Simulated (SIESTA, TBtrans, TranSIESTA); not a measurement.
# Transport through 3 W atoms in a Li chain (relaxed at zero bias, lead layers held), part 4 of 5

Aim: the current through 3 W atoms in a Li chain (relaxed at zero bias, lead layers held) as the bias grows, with the potential solved under bias. The current runs along the third cell vector; the first and last atoms are layers of the leads.

SIESTA 5.4.2, TranSIESTA 5.4.2 and TBtrans 5.4.2; PBE, numerical atomic orbitals (DZP), PseudoDojo norm-conserving files converted to PSML; Green functions with half-infinite leads (the session's first sound run).

So far, conductance (G₀): step 5 (T(E) at 0 V, case first run) 0.149. Also open channels of the lead: step 5 0.999.

### 9. The open system under bias, case bias reversed, bias -0.1 V

Level of this step: PBE, numerical atomic orbitals (DZP), PseudoDojo norm-conserving files converted to PSML; open system by non-equilibrium Green functions (TranSIESTA).

The bias is reversed, starting again from a zero-bias density: -0.1 V.

The input, DEV.fdf:

```
SystemLabel DEV
NumberOfAtoms 13
NumberOfSpecies 2
%block ChemicalSpeciesLabel
  1 3 Li
  2 74 W
%endblock ChemicalSpeciesLabel
LatticeConstant 1.0 Ang
%block LatticeVectors
  9.000000 0.000000 0.000000
  0.000000 9.000000 0.000000
  0.000000 0.000000 36.001600
%endblock LatticeVectors
AtomicCoordinatesFormat Ang
%block AtomicCoordinatesAndAtomicSpecies
  4.500000 4.500000 1.475000 1
  4.500000 4.500000 4.425000 1
  4.500000 4.500000 7.375000 1
  4.500000 4.500000 10.236788 1
  4.500000 4.500000 13.101468 1
  4.500000 4.500000 15.798036 2
  4.500000 4.500000 18.000778 2
  4.500000 4.500000 20.203522 2
  4.500000 4.500000 22.900096 1
  4.500000 4.500000 25.764780 1
  4.500000 4.500000 28.626600 1
  4.500000 4.500000 31.576600 1
  4.500000 4.500000 34.526600 1
%endblock AtomicCoordinatesAndAtomicSpecies
XC.Functional GGA
XC.Authors PBE
PAO.BasisSize DZP
PAO.EnergyShift 0.01 Ry
PAO.SplitNorm 0.15
Mesh.Cutoff 300 Ry
ElectronicTemperature 300 K
Spin non-polarized
MaxSCFIterations 120
SCF.MustConverge true
SCF.DM.Tolerance 0.002
SCF.H.Tolerance 0.03 eV
TS.SCF.DM.Tolerance 0.0001
TS.SCF.H.Tolerance 3.675e-04 Ry
SCF.Mixer.Method Pulay
SCF.Mixer.Weight 0.1
SCF.Mixer.History 4
WriteMullikenPop 1
PAO.Polarization.NonPerturbative true
%block kgrid.MonkhorstPack
  1 0 0 0.0
  0 1 0 0.0
  0 0 5 0.0
%endblock kgrid.MonkhorstPack
%block TS.Elecs
  Left
  Right
%endblock TS.Elecs
%block TS.Elec.Left
  HS ELEC.TSHS
  DM-init bulk
  chemical-potential Left
  semi-inf-direction -A3
  electrode-position 1
  bulk true
  Eta 0.0001 eV
  Out-of-core true
  tbt.Out-of-core false
%endblock TS.Elec.Left
%block TS.Elec.Right
  HS ELEC.TSHS
  DM-init bulk
  chemical-potential Right
  semi-inf-direction +A3
  electrode-position end -1
  bulk true
  Eta 0.0001 eV
  Out-of-core true
  tbt.Out-of-core false
%endblock TS.Elec.Right
%block TS.ChemPots
  Left
  Right
%endblock TS.ChemPots
%block TS.ChemPot.Left
  mu V/2
  contour.eq
    begin
      C-Left
      T-Left
    end
%endblock TS.ChemPot.Left
%block TS.Contour.C-Left
  part circle
  from -100.0 eV + V/2 to -10 kT + V/2
  points 40
  method g-legendre
%endblock TS.Contour.C-Left
%block TS.Contour.T-Left
  part tail
  from prev to inf
  points 10
  method g-fermi
%endblock TS.Contour.T-Left
%block TS.ChemPot.Right
  mu -V/2
  contour.eq
    begin
      C-Right
      T-Right
    end
%endblock TS.ChemPot.Right
%block TS.Contour.C-Right
  part circle
  from -100.0 eV - V/2 to -10 kT - V/2
  points 40
  method g-legendre
%endblock TS.Contour.C-Right
%block TS.Contour.T-Right
  part tail
  from prev to inf
  points 10
  method g-fermi
%endblock TS.Contour.T-Right
TS.Elecs.Neglect.Principal true
TS.Contours.Eq.Pole 2.5 eV
%block TS.Contours.nEq
  neq
%endblock TS.Contours.nEq
%block TS.Contour.nEq.neq
  part line
  from -|V|/2 - 5 kT to |V|/2 + 5 kT
  delta 0.02 eV
  method mid-rule
%endblock TS.Contour.nEq.neq
SaveElectrostaticPotential true
DM.UseSaveDM true
SolutionMethod transiesta
TS.Voltage -0.1 eV
TS.SCF.dQ.Converge false
TS.Contours.nEq.Eta 0.005 eV
```

Command:

```bash
$ OMP_NUM_THREADS=1 mpirun -n 4 siesta DEV.fdf > reverse.scf-0.1.out
```

Output:

```text
[...]
initatomlists: Number of atoms, orbitals, and projectors:     13   117   176
siesta: k-grid: Number of k-points = 3
ts: Voltage                                         =   -0.1000 Volts
Attempting to read DM, EDM from TSDE file... Succeeded...
InitMesh: MESH = 96 x 96 x 384 = 3538944
[...]
iscf     Eharris(eV)        E_KS(eV)     FreeEng(eV)     dDmax    Ef(eV) dHmax(eV)
[...]
ts-scf:   67    -8200.464121    -8200.462732    -8200.462732  0.001386 -3.425717  0.030145
ts-q:    53.541     8.485     0.502     8.485     0.499  0.281E-01
[...]
ts-q:    53.541     8.485     0.502     8.485     0.499  0.279E-01
ts-scf:   70    -8200.456729    -8200.457077    -8200.457077  0.000088 -3.425717  0.001792
[...]
SCF Convergence by DM+H criterion
max |DM_out - DM_in|         :     0.0000881303
max |H_out - H_in|      (eV) :     0.0017919187
     Q(TS) - Q(dev)          :     0.0278817660
SCF cycle converged after 70 iterations
Total charge                  [Q]  :     72.02788
Excess charge                [dQ]  :  2.78818E-02
siesta:         Total =   -8115.927350
siesta:         Fermi =      -3.425717
dhscf: Vacuum level (max, mean) =    0.091243   -0.035326 eV
Job completed
```

The job ended after 63 s (4 MPI ranks of Arm Neoverse V2, shared host; peak memory 1.2 GiB).

The potential energy less that at 0 V, bias -0.1 V oscillates, so the rows of the table below give means over windows of 2.5 Å about each position, cut where the curve ends. Its maxima inside the range that stand out by 2 % of the span (Å: eV): 10.4: -0.0153, 15.5: 0.0426, 18.7: 0.0210, 22.1: 0.0884, 29.0: 0.0571. Its minima: 6.9: -0.0625, 13.7: -0.0960, 17.1: -0.00592, 20.6: -0.0144, 25.1: 0.0197.

Electrostatic, mean over the points within 1.5 Å of the atoms' projections. Potential energy less that at 0 V, bias -0.1 V against z; means over each step:

```csv
z (Å),"potential energy less that at 0 V, bias -0.1 V (eV)"
0.0,-0.0501
2.5,-0.0506
5.0,-0.0546
7.5,-0.0590
10.0,-0.0258
12.5,-0.0640
15.0,-0.0131
17.5,0.00598
20.0,0.00780
22.5,0.0696
25.0,0.0260
27.5,0.0504
30.0,0.0545
32.5,0.0507
35.0,0.0503
```

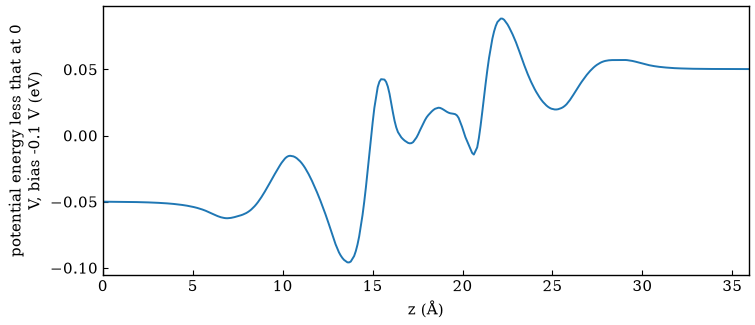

Potential energy less that at 0 V, bias -0.1 V against z.

The open region is not held to a fixed charge; it ends 0.028 electron over neutrality, which is small. Over a third of the bias falls in the electrode layers or within 2 Å of them; a longer scattering region was not tried.

### 10. Transmission and current under bias, case bias reversed, bias -0.1 V

This step: PBE, numerical atomic orbitals (DZP), PseudoDojo norm-conserving files converted to PSML; open system by non-equilibrium Green functions (TBtrans 5.4.2).

The input, TBT.fdf:

```
TS.Voltage -0.1 eV
%block TBT.k
  1 0 0 0.0
  0 1 0 0.0
  0 0 1 0.0
%endblock TBT.k
%block TBT.Contour.line
  from -2.0125 eV to 2.0125 eV
  delta 0.025 eV
  method mid-rule
%endblock TBT.Contour.line
TBT.T.Bulk true
TBT.DOS.Gf true
TBT.T.Eig 3
TBT.Elecs.Eta 0.0001 eV
TBT.DOS.A true
TBT.Current.Orb true
%include DEV.fdf
```

Command:

```bash
$ OMP_NUM_THREADS=1 mpirun -n 4 tbtrans TBT.fdf > reverse.tbt-0.1.out
```

Output:

```text
[set-up: chosen lines alone; mixer, timer, moment and ruler lines and repeats of a warning are left out throughout]
                           *  WELCOME TO TBtrans  *
reinit: Reading from file TBT.fdf
reinit: System Label: DEV
tbt: Number of transport k-points = 1
tbt: Electronic temperature (reference)             =  300.0000 K
tbt: Voltage                                        =   -0.1000 Volts
tbt:           >> Electrodes <<
tbt: >> Left
tbt:   Chemical shift                               =   -0.050000 eV
tbt:   Electronic temperature                       =  300.000000 K
[...]
tbt:   Electronic temperature                       =  300.000000 K
tbt:   Electrode self-energy imaginary Eta          =  0.1000E-03 eV
ts:              >> TBtrans contour <<
 Left principal cell is perfect!
 Right principal cell is perfect!
Region (7): [A]-device
  [ 4 -- 10 ]
  [ 1 -- 3 ]
  [ 4 -- 5 ]
  [ 11 -- 13 ]
  [ 9 -- 10 ]
Region (2): [TRI] device region
tbt: [memory] sum of electrode and sparse: 396.668 kB
tbt: Estimated file size of DEV.TBT.nc: 3.815 MB
[...]
Currents (ensure entire Fermi function window):
Left -> Right, V [V] / I [A]: -.100000     V / -.743452E-06 A
Left -> Right, V [V] / P [W]: -.100000     V / -.303061E-07 W
```

The job ended after 0.68 s (4 MPI ranks; peak memory 0.2 GiB).

This step gave:

| Property | Result |
| --- | --- |
| transmission at the Fermi level | 0.1266 |
| current | -1.49e-6 A, both spins |

One spin; bias -0.1 V; set to 0 where a lead has no channel. Transmission against energy, zero at the mean Fermi level:

```csv
energy (eV),transmission
-2.0000,0
-1.7500,0
-1.5000,0
-1.2500,0
-1.0000,0
-0.7500,0
-0.5000,0.144
-0.2500,0.363
-0.1500,0.399
0.0000,0.127
0.2500,0.923
0.5000,0.706
0.7500,0.340
1.0000,0.144
1.2500,0.0563
1.5000,8.1e-4
1.6500,2.00
1.7500,1.81
2.0000,0.815
```

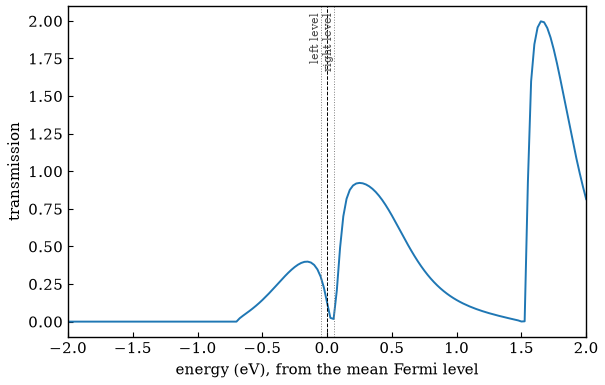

Transmission against energy.

The current is -1.49 μA for both spins, so I/V is 0.192 G0. TBtrans prints one spin, half of that.

### 11. The open system under bias

This step: PBE, numerical atomic orbitals (DZP), PseudoDojo norm-conserving files converted to PSML; open system by non-equilibrium Green functions (TranSIESTA 5.4.2).

The bias moves on to -0.2 V from the last converged density.

Edit DEV.fdf of step 9 so:

```diff
@@ -137,3 +137,3 @@
 SolutionMethod transiesta
-TS.Voltage -0.1 eV
+TS.Voltage -0.2 eV
 TS.SCF.dQ.Converge false
```

Command:

```bash
$ OMP_NUM_THREADS=1 mpirun -n 4 siesta DEV.fdf > reverse.scf-0.2.out
```

Output:

```text
[set-up: chosen lines alone; mixer, timer, moment and ruler lines and repeats of a warning are left out throughout]
                           *  WELCOME TO SIESTA  *
reinit: Reading from file DEV.fdf
reinit: System Label: DEV
Semicore shell(s) with  2 electrons included in the valence for Li
Semicore shell(s) with  8 electrons included in the valence for W
# WARNING: This information might be incomplete!
siesta: System type = bulk
initatomlists: Number of atoms, orbitals, and projectors:     13   117   176
redata: Spin configuration                          = none
redata: Mesh Cutoff                                 =   300.0000 Ry
redata: Max. number of SCF Iter                     =      120
Total number of electrons:    72.000000
siesta: k-grid: Number of k-points = 3
ts: Voltage                                         =   -0.2000 Volts
ts: Electronic temperature                          =  300.000000 K
ts: Solution method                                 =    BTD
ts:           >> Electrodes <<
ts: >> Left
ts:   Semi-infinite direction for electrode         = negative wrt. E3
ts:   Chemical shift                                =   -0.100000 eV
ts:   Electronic temperature                        =  300.000000 K
ts:   Bulk H, S in electrode region                 =    T
ts: >> Right
ts:   Semi-infinite direction for electrode         = positive wrt. E3
ts:   Chemical shift                                =    0.100000 eV
ts:   Electronic temperature                        =  300.000000 K
ts:   Bulk H, S in electrode region                 =    T
ts:            >> Residual contour <<
ts:    Number of poles                              =   16
ts:    Number of poles                              =   16
ts:          >> Equilibrium contour <<
ts:         >> non-Equilibrium contour <<
 Left principal cell is perfect!
 Right principal cell is perfect!
Attempting to read DM, EDM from TSDE file... Succeeded...
                     *  WELCOME TO TRANSIESTA  *
InitMesh: MESH = 96 x 96 x 384 = 3538944
InitMesh: Mesh cutoff (required, used) =   300.000   314.428 Ry
[...]
transiesta: Charge distribution, target =     72.00000
Total charge                  [Q]  :     72.02799
Device                        [D]  :     53.54117
Left                          [E1] :     8.48522
Left                 / device [C1] :     0.50225
Right                         [E2] :     8.48522
Right                / device [C2] :     0.49935
Other                         [O]  :      0.51478
Excess charge                [dQ]  :  2.79859E-02
ts-q:         D        E1        C1        E2        C2         dQ
ts-q:    53.842     8.485     0.506     8.485     0.504  0.336E+00
[...]
iscf     Eharris(eV)        E_KS(eV)     FreeEng(eV)     dDmax    Ef(eV) dHmax(eV)
ts-scf:    1    -8201.012550    -8201.072485    -8201.072485  0.100536 -3.425717  4.258615
ts-q:    52.156     8.485     0.523     8.485     0.492 -0.134E+01
ts-scf:    2    -8169.838058    -8191.819822    -8191.819822  0.291079 -3.425717 14.047634
[... further lines left out ...]
ts-scf:  118    -8200.198832    -8200.377146    -8200.377146  0.031471 -3.425717  0.262971
ts-q:    53.518     8.485     0.507     8.485     0.497  0.692E-02
ts-scf:  119    -8200.355355    -8200.366367    -8200.366367  0.002354 -3.425717  0.290226
ts-q:    53.519     8.485     0.507     8.485     0.497  0.771E-02
ts-scf:  120    -8200.372229    -8200.369274    -8200.369274  0.001117 -3.425717  0.280430
SCF_NOT_CONV: SCF did not converge in maximum number of steps (required).
[...]
Stopping Program from Node:    0
```

Elapsed: 1.7 min, on 4 MPI ranks; peak memory 1.2 GiB.

No converged result was reached; the numbers in the log don't describe the system.

Under bias the cycle did not settle; smaller steps in voltage or gentler mixing are the usual cure. The sweep ends here.

### 12. Self-consistent junction, 0 V: split = 0.3

Changed here: split 0.3. The split norm shapes the second zeta. The electrode was run again at this level first.

Edit DEV.fdf of step 11 so:

```diff
@@ -33,3 +33,3 @@
 PAO.EnergyShift 0.01 Ry
-PAO.SplitNorm 0.15
+PAO.SplitNorm 0.3
 Mesh.Cutoff 300 Ry
@@ -37,3 +37,3 @@
 Spin non-polarized
-MaxSCFIterations 120
+MaxSCFIterations 200
 SCF.MustConverge true
@@ -42,6 +42,6 @@
 TS.SCF.DM.Tolerance 0.0001
-TS.SCF.H.Tolerance 3.675e-04 Ry
+TS.SCF.H.Tolerance 2.205e-04 Ry
 SCF.Mixer.Method Pulay
 SCF.Mixer.Weight 0.1
-SCF.Mixer.History 4
+SCF.Mixer.History 10
 WriteMullikenPop 1
@@ -137,3 +137,3 @@
 SolutionMethod transiesta
-TS.Voltage -0.2 eV
+TS.Voltage 0 eV
 TS.SCF.dQ.Converge false
```

Command:

```bash
$ OMP_NUM_THREADS=1 mpirun -n 4 siesta DEV.fdf > main.v0.scf0.out
```

Output:

```text
[...]
initatomlists: Number of atoms, orbitals, and projectors:     13   117   176
siesta: k-grid: Number of k-points = 3
ts: Voltage                                         =    0.0000 Volts
Attempting to read DM, EDM from TSDE file... Failed...
Attempting to read DM from file... Failed...
InitMesh: MESH = 96 x 96 x 384 = 3538944
[...]
iscf     Eharris(eV)        E_KS(eV)     FreeEng(eV)     dDmax    Ef(eV) dHmax(eV)
[...]
ts-scf:   11    -8200.552576    -8200.554546    -8200.554546  0.000148 -3.449487  0.021240
[...]
ts-q:    53.534     8.478     0.508     8.478     0.508  0.276E-01
ts-scf:   14    -8200.548726    -8200.548827    -8200.548827  0.000008 -3.449487  0.000059
[...]
SCF Convergence by DM+H criterion
max |DM_out - DM_in|         :     0.0000080828
max |H_out - H_in|      (eV) :     0.0000594440
     Q(TS) - Q(dev)          :     0.0276330288
SCF cycle converged after 14 iterations
Total charge                  [Q]  :     72.02763
Excess charge                [dQ]  :  2.76330E-02
siesta:         Total =   -8116.084629
siesta:         Fermi =      -3.449487
dhscf: Vacuum level (max, mean) =    0.026170   -0.054953 eV
Job completed
```

The job ended after 31 s (4 MPI ranks; peak memory 1.2 GiB).

This step gave:

```yaml
excess_charge_of_the_open_region: 0.0276 e
```

The open region is not held to a fixed charge; it ends 0.028 electron over neutrality, which is small.

### 13. T(E) at 0 V: split = 0.3

This step: PBE, numerical atomic orbitals (DZP), PseudoDojo norm-conserving files converted to PSML; open system by non-equilibrium Green functions (TBtrans 5.4.2).

Edit TBT.fdf of step 10 so:

```diff
@@ -1,2 +1,2 @@
-TS.Voltage -0.1 eV
+TS.Voltage 0 eV
 %block TBT.k
```

Command:

```bash
$ OMP_NUM_THREADS=1 mpirun -n 4 tbtrans TBT.fdf > main.v0.tbt0.out
```

Output:

```text
[set-up: chosen lines alone; mixer, timer, moment and ruler lines and repeats of a warning are left out throughout]
                           *  WELCOME TO TBtrans  *
reinit: Reading from file TBT.fdf
reinit: System Label: DEV
tbt: Number of transport k-points = 1
tbt: Electronic temperature (reference)             =  300.0000 K
tbt: No applied bias
tbt:           >> Electrodes <<
tbt: >> Left
tbt:   Chemical shift                               =    0.000000 eV
tbt:   Electronic temperature                       =  300.000000 K
[...]
tbt:   Electronic temperature                       =  300.000000 K
tbt:   Electrode self-energy imaginary Eta          =  0.1000E-03 eV
ts:              >> TBtrans contour <<
 Left principal cell is perfect!
 Right principal cell is perfect!
Region (7): [A]-device
  [ 4 -- 10 ]
  [ 1 -- 3 ]
  [ 4 -- 5 ]
  [ 11 -- 13 ]
  [ 9 -- 10 ]
Region (2): [TRI] device region
tbt: [memory] sum of electrode and sparse: 395.652 kB
tbt: Estimated file size of DEV.TBT.nc: 3.803 MB
[...]
Currents (ensure entire Fermi function window):
Left -> Right, V [V] / I [A]:  0.00000     V /  0.00000     A
Left -> Right, V [V] / P [W]:  0.00000     V /  0.00000     W
```

The job ended after 0.68 s (4 MPI ranks; peak memory 0.2 GiB).

Numbers from this step:

```yaml
transmission_at_the_fermi_level: 0.07257
conductance: 0.1363 G₀
thermopower: 24.00 μV/K
```

One spin; set to 0 where a lead has no channel. Transmission against energy, zero at the Fermi level:

```csv
energy (eV),transmission
-2.000,0
-1.800,0
-1.600,0
-1.400,0
-1.200,0
-1.000,0
-0.800,0
-0.600,0.0738
-0.400,0.231
-0.200,0.378
-0.175,0.382
0.000,0.0726
0.200,0.893
0.250,0.908
0.400,0.810
0.600,0.500
0.800,0.245
1.000,0.115
1.200,0.0515
1.400,0.0149
1.600,1.89
1.650,2.00
1.800,1.66
2.000,0.891
```

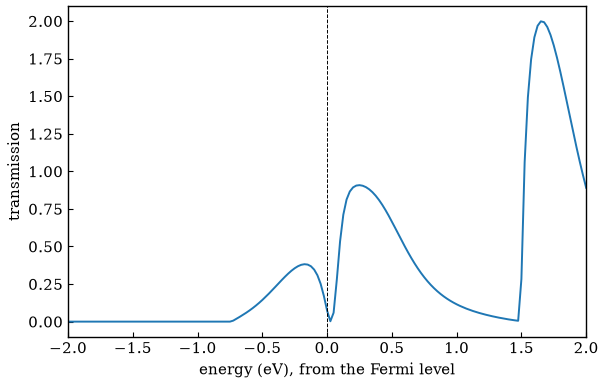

Transmission against energy.

The conductance is 0.136 G0, 8.4 % under that of the case first run. That is a thermal mean; T at the Fermi level itself gives 0.0726 G0.

[end of part 4 of 5]

[Logs are printed without paths, hosts, clocks, repeated set-up lines and the standing remarks that a program may print on its own settings, such as how far it seeks lower states.]

[Hosts, paths, dates, database ids (printed as entryN), source tags and the programs' standing remarks are cut or masked in the printed files.]

[The hand estimate by Mott's formula is printed only where it lies within 25 % of the full integral.]
